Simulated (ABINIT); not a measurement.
# Positron calculation, with input and output: NaIrOs2 (part 1 of 2)

System: NaIrOs2 (4 atoms in the cell).
Method: Kohn-Sham DFT of a periodic cell, PBE, JTH PAW PBE v2.0, no spin polarisation (ABINIT 10.8.3).

The structure was made by swapping elements on the sites of another compound; it need not be a known phase.

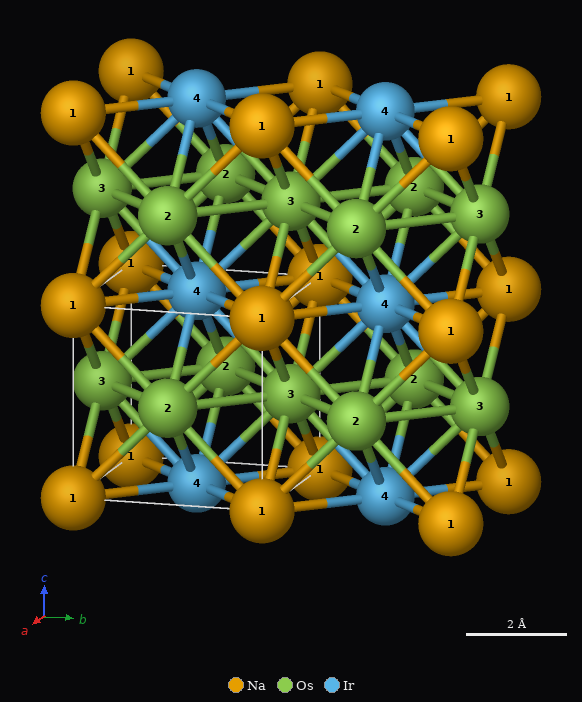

Figure 1. The structure as given in the input (ball-and-stick view of the cell of the calculation, repeated 1 × 2 × 2, seen slightly off an axis; atoms are numbered from 1 in the order of the input). An atom can appear more than once, as a periodic image.

Input:
```
# Datasets
ndtset 2

# Pseudopotentials
pp_dirpath "./"
pseudos "Na.GGA_PBE-JTH.xml, Os.GGA_PBE-JTH.xml, Ir.GGA_PBE-JTH.xml"

# Structure
structure "poscar:POSCAR"
natom 4

# Plane-wave basis
ecut 1088.455450 eV
pawecutdg 62.0

# Exchange and correlation
ixc 11

# SCF cycle
nstep 80

# Output
iomode 3
prteig 0
prtebands 0
prtwf 0

# Dataset 1: electrons
kptopt1 1
ngkpt1 5 5 5
nshiftk1 1
shiftk1 0.0 0.0 0.0
nband1 24
occopt1 3
tsmear1 0.2 eV
tolvrs1 1.0e-10
prtden1 1

# Dataset 2: positron in the electrons' density
positron2 1
ixcpositron2 11
getden2 1
kptopt2 0
nkpt2 1
kpt2 0.0 0.0 0.0
nband2 1
occopt2 2
occ2 1.0
posocc2 1.0
toldfe2 1.0e-7
nline2 10
nnsclo2 2
optforces2 0
optstress2 0
prtden2 0
```

File POSCAR:
```
NaIrOs2
1.0
    3.9496344400      0.0000000000      0.0000000000
    0.0000000000      3.9496344400      0.0000000000
    0.0000000000      0.0000000000      3.9496344400
Na Os Ir
1 2 1
Direct
    0.0000000000      0.0000000000      0.0000000000  Na
    0.0000000000      0.5000000000      0.5000000000  Os
    0.5000000000      0.0000000000      0.5000000000  Os
    0.5000000000      0.5000000000      0.0000000000  Ir
```

Launched with:
```bash
abinit run.abi > log 2>&1
```

Output:
```
.Version 10.8.3 of ABINIT
 DATASET    1 : space group P4/m m m (#123); Bravais tP (primitive tetrag.)
================================================================================
 Values of the parameters that define the memory need for DATASET  1.
     intxc =       0    ionmov =       0      iscf =      17    lmnmax =      18
     lnmax =       6     mgfft =      45  mpssoang =       3    mqgrid =    3001
     natom =       4  nloc_mem =       2    nspden =       1   nspinor =       1
    nsppol =       1      nsym =      16    n1xccc =       1    ntypat =       3
    occopt =       3   xclevel =       2
       mpw =        5041          nfft =       91125          nkpt =          18
 PAW method is used; the additional fine FFT grid is defined by:
   mgfftf=        54    nfftf =    157464
================================================================================
================================================================================

 DATASET    2 : space group P4/m m m (#123); Bravais tP (primitive tetrag.)
================================================================================
 Values of the parameters that define the memory need for DATASET  2.
     intxc =       0    ionmov =       0      iscf =      17    lmnmax =      18
     lnmax =       6     mgfft =      45  mpssoang =       3    mqgrid =    3001
     natom =       4  nloc_mem =       2    nspden =       1   nspinor =       1
    nsppol =       1      nsym =      16    n1xccc =       1    ntypat =       3
    occopt =       2   xclevel =       2
       mpw =        2473          nfft =       91125          nkpt =           1
 PAW method is used; the additional fine FFT grid is defined by:
   mgfftf=        54    nfftf =    157464
================================================================================
================================================================================

--------------------------------------------------------------------------------
------------- Echo of variables that govern the present computation ------------
--------------------------------------------------------------------------------
 -outvars: echo values of preprocessed input variables --------
            acell      1.0000000000E+00  1.0000000000E+00  1.0000000000E+00 Bohr
              amu      2.29897680E+01  1.90200000E+02  1.92220000E+02
             ecut      4.00000000E+01 Hartree
           getden1          0
           getden2          1
              ixc          11
      ixcpositron1          1
      ixcpositron2         11
           jdtset        1    2
           kptopt1          1
           kptopt2          0
         kptrlatt        5    0    0      0    5    0      0    0    5
          kptrlen1     3.73186369E+01
          kptrlen2     3.00000000E+01
            natom           4
            nband1         24
            nband2          1
           ndtset           2
            ngfft          45      45      45
          ngfftdg          54      54      54
             nkpt1         18
             nkpt2          1
            nline1          4
            nline2         10
           nnsclo1          0
           nnsclo2          2
            nstep          80
             nsym          16
           ntypat           3
           occopt1          3
           occopt2          2
        optforces1          2
        optforces2          0
        optstress1          1
        optstress2          0
        pawecutdg      6.20000000E+01 Hartree
         positron1          0
         positron2          1
           prtden1          1
           prtden2          0
        prtebands           0
           prteig           0
            prtwf           0
            rprim      7.4637273891E+00  0.0000000000E+00  0.0000000000E+00
                       0.0000000000E+00  7.4637273891E+00  0.0000000000E+00
                       0.0000000000E+00  0.0000000000E+00  7.4637273891E+00
           shiftk1     0.00000000E+00  0.00000000E+00  0.00000000E+00
           shiftk2     5.00000000E-01  5.00000000E-01  5.00000000E-01
          spgroup         123
           toldfe1     0.00000000E+00 Hartree
           toldfe2     1.00000000E-07 Hartree
           tolvrs1     1.00000000E-10
           tolvrs2     0.00000000E+00
           tsmear1     7.34986444E-03 Hartree
           tsmear2     1.00000000E-02 Hartree
            typat      1  2  2  3
           useylm           1
           xangst      0.0000000000E+00  0.0000000000E+00  0.0000000000E+00
                       0.0000000000E+00  1.9748172200E+00  1.9748172200E+00
                       1.9748172200E+00  0.0000000000E+00  1.9748172200E+00
                       1.9748172200E+00  1.9748172200E+00  0.0000000000E+00
            xcart      0.0000000000E+00  0.0000000000E+00  0.0000000000E+00
                       0.0000000000E+00  3.7318636945E+00  3.7318636945E+00
                       3.7318636945E+00  0.0000000000E+00  3.7318636945E+00
                       3.7318636945E+00  3.7318636945E+00  0.0000000000E+00
             xred      0.0000000000E+00  0.0000000000E+00  0.0000000000E+00
                       0.0000000000E+00  5.0000000000E-01  5.0000000000E-01
                       5.0000000000E-01  0.0000000000E+00  5.0000000000E-01
                       5.0000000000E-01  5.0000000000E-01  0.0000000000E+00
            znucl       11.00000   76.00000   77.00000

================================================================================

 chkinp: Checking input parameters for consistency, jdtset=   1.

 chkinp: Checking input parameters for consistency, jdtset=   2.

================================================================================
== DATASET  1 ==================================================================

--- !DatasetInfo
iteration_state: {dtset: 1, }
dimensions: {natom: 4, nkpt: 18, mband: 24, nsppol: 1, nspinor: 1, nspden: 1, mpw: 5041, }
cutoff_energies: {ecut:  40.0, pawecutdg:  62.0, }
electrons: {nelect:   4.00000000E+01, charge:   0.00000000E+00, occopt:   3.00000000E+00, tsmear:   7.34986444E-03, }
meta: {optdriver: 0, ionmov: 0, optcell: 0, iscf: 17, paral_kgb: 0, }
...

 Exchange-correlation functional for the present dataset will be:
  GGA: Perdew-Burke-Ernzerhof functional - ixc=11
  J.P.Perdew, K.Burke, M.Ernzerhof, PRL 77, 3865 (1996)

 Real(R)+Recip(G) space primitive vectors, cartesian coordinates (Bohr,Bohr^-1):
 R(1)=  7.4637274  0.0000000  0.0000000  G(1)=  0.1339813  0.0000000  0.0000000
 R(2)=  0.0000000  7.4637274  0.0000000  G(2)=  0.0000000  0.1339813  0.0000000
 R(3)=  0.0000000  0.0000000  7.4637274  G(3)=  0.0000000  0.0000000  0.1339813
 Unit cell volume ucvol=  4.1578355E+02 bohr^3
 Angles (23,13,12)=  9.00000000E+01  9.00000000E+01  9.00000000E+01 degrees

 Coarse grid specifications (used for wave-functions):

 getcut: wavevector=  0.0000  0.0000  0.0000  ngfft=  45  45  45
         ecut(hartree)=     40.000   => boxcut(ratio)=   2.07063

 Fine grid specifications (used for densities):

 getcut: wavevector=  0.0000  0.0000  0.0000  ngfft=  54  54  54
         ecut(hartree)=     62.000   => boxcut(ratio)=   2.04116

--- Pseudopotential description ------------------------------------------------
- pspini: atom type   1  psp file is ./Na.GGA_PBE-JTH.xml
 Pseudopotential format is: paw10
 basis_size (lnmax)=  4 (lmn_size=  8), orbitals=   0   0   1   1
 Spheres core radius: rc_sph= 1.60198715
 Shapefunction is SIN type: shapef(r)=[sin(pi*r/rshp)/(pi*r/rshp)]**2
 Radius for shape functions =  1.40530451
 Compensation charge density is not taken into account in XC energy/potential

- pspini: atom type   2  psp file is ./Os.GGA_PBE-JTH.xml
 Pseudopotential format is: paw10
 basis_size (lnmax)=  6 (lmn_size= 18), orbitals=   0   0   1   1   2   2
 Spheres core radius: rc_sph= 2.51433382
 Shapefunction is SIN type: shapef(r)=[sin(pi*r/rshp)/(pi*r/rshp)]**2
 Radius for shape functions =  2.20742193
 Compensation charge density is not taken into account in XC energy/potential

- pspini: atom type   3  psp file is ./Ir.GGA_PBE-JTH.xml
 Pseudopotential format is: paw10
 basis_size (lnmax)=  6 (lmn_size= 18), orbitals=   0   0   1   1   2   2
 Spheres core radius: rc_sph= 2.51065676
 Shapefunction is SIN type: shapef(r)=[sin(pi*r/rshp)/(pi*r/rshp)]**2
 Radius for shape functions =  2.20407242
 Compensation charge density is not taken into account in XC energy/potential

   4.73569826E+03                                ecore*ucvol(ha*bohr**3)
--------------------------------------------------------------------------------

================================================================================

--- !BeginCycle
iteration_state: {dtset: 1, }
solver: {iscf: 17, nstep: 80, nline: 4, wfoptalg: 10, }
tolerances: {tolvrs: 1.00E-10, }
...

     iter   Etot(hartree)      deltaE(h)  residm     nres2
 ETOT  1  -152.77058005878    -1.528E+02 3.643E+00 5.987E+00
 ETOT  2  -156.61920929154    -3.849E+00 6.508E-02 3.026E+01
 ETOT  3  -156.60794093852     1.127E-02 8.867E-03 2.231E+01
 ETOT  4  -156.57963217863     2.831E-02 1.859E-03 1.556E+01
 ETOT  5  -156.55434543782     2.529E-02 1.396E-03 3.160E-01
 ETOT  6  -156.55397886281     3.666E-04 6.508E-03 5.537E-02
 ETOT  7  -156.55396651583     1.235E-05 9.327E-04 2.505E-02
 ETOT  8  -156.55395136456     1.515E-05 2.897E-04 3.453E-04
 ETOT  9  -156.55395641185    -5.047E-06 5.669E-05 2.138E-04
 ETOT 10  -156.55395700583    -5.940E-07 3.418E-05 8.525E-05
 ETOT 11  -156.55395706055    -5.472E-08 8.719E-06 1.425E-06
 ETOT 12  -156.55395711033    -4.978E-08 6.415E-06 1.483E-06
 ETOT 13  -156.55395711675    -6.418E-09 2.927E-06 5.463E-08
 ETOT 14  -156.55395711843    -1.677E-09 4.757E-06 9.214E-08
 ETOT 15  -156.55395711877    -3.404E-10 2.705E-06 6.400E-09
 ETOT 16  -156.55395711885    -8.089E-11 4.391E-06 5.175E-10
 ETOT 17  -156.55395711888    -3.527E-11 2.528E-06 3.929E-11

 At SCF step   17       nres2   =  3.93E-11 < tolvrs=  1.00E-10 =>converged.

 Cartesian components of stress tensor (hartree/bohr^3)
  sigma(1 1)=  2.34550355E-04  sigma(3 2)=  0.00000000E+00
  sigma(2 2)=  2.34550355E-04  sigma(3 1)=  0.00000000E+00
  sigma(3 3)= -2.94007247E-05  sigma(2 1)=  0.00000000E+00

--- !ResultsGS
iteration_state: {dtset: 1, }
comment   : Summary of ground state results
lattice_vectors:
- [  7.4637274,   0.0000000,   0.0000000, ]
- [  0.0000000,   7.4637274,   0.0000000, ]
- [  0.0000000,   0.0000000,   7.4637274, ]
lattice_lengths: [   7.46373,    7.46373,    7.46373, ]
lattice_angles: [ 90.000,  90.000,  90.000, ] # degrees, (23, 13, 12)
lattice_volume:   4.1578355E+02
convergence: {deltae: -3.527E-11, res2:  3.929E-11, residm:  2.528E-06, diffor: null, }
etotal    :  -1.56553957E+02
entropy   :   0.00000000E+00
fermie    :   2.72349611E-01
cartesian_stress_tensor: # hartree/bohr^3
- [  2.34550355E-04,   0.00000000E+00,   0.00000000E+00, ]
- [  0.00000000E+00,   2.34550355E-04,   0.00000000E+00, ]
- [  0.00000000E+00,   0.00000000E+00,  -2.94007247E-05, ]
pressure_GPa:  -4.3121E+00
xred      :
- [  0.0000E+00,   0.0000E+00,   0.0000E+00, Na]
- [  0.0000E+00,   5.0000E-01,   5.0000E-01, Os]
- [  5.0000E-01,   0.0000E+00,   5.0000E-01, Os]
- [  5.0000E-01,   5.0000E-01,   0.0000E+00, Ir]
cartesian_forces: # hartree/bohr
- [ -0.00000000E+00,  -0.00000000E+00,  -0.00000000E+00, ]
- [ -0.00000000E+00,  -0.00000000E+00,  -0.00000000E+00, ]
- [ -0.00000000E+00,  -0.00000000E+00,  -0.00000000E+00, ]
- [ -0.00000000E+00,  -0.00000000E+00,  -0.00000000E+00, ]
force_length_stats: {min:   0.00000000E+00, max:   0.00000000E+00, mean:   0.00000000E+00, }
...

 Integrated electronic density in atomic spheres:
 ------------------------------------------------
 Atom  Sphere_radius  Integrated_density
    1        1.60199          7.68576230
    2        2.51433          6.30037074
    3        2.51433          6.30037074
    4        2.51066         13.44211670

================================================================================

 ----iterations are completed or convergence reached----
```

The ABINIT run behind this (4 atoms in its input) needed 2 min of wall time on one thread of AMD EPYC 7R43 (Zen 3). The host was shared with other jobs, which can slow a run.
